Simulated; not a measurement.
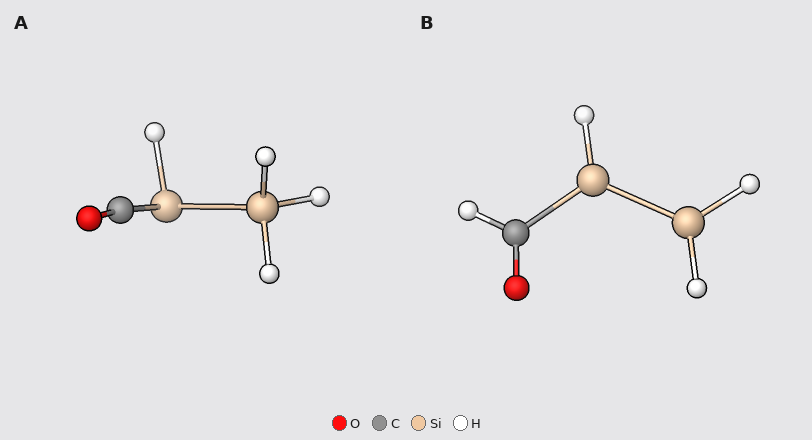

2 stationary structures of one formula. Geometries: PBE0-D4/def2-TZVP. Electronic energies: B3LYP-D4/def2-TZVPP, without zero-point energy. No frequency run is at hand to confirm each as a minimum. Each is one conformer, not always the lowest.

### Are they conformers, stereoisomers or constitutional isomers?

They are constitutional isomers of CH4OSi2: A `O=C=[SiH][SiH3]`, B `O=C[SiH]=[SiH2]`.

### Which structure is the most stable?

A is lowest (C1); B lies 1.054 eV above it.

Run times: of two timed runs behind this (B3LYP-D4/def2-TZVPP), the shorter took 3.5 s of wall time and the longer 4.4 s, on 2 threads of Arm Neoverse V1. Shared hosts; development build.
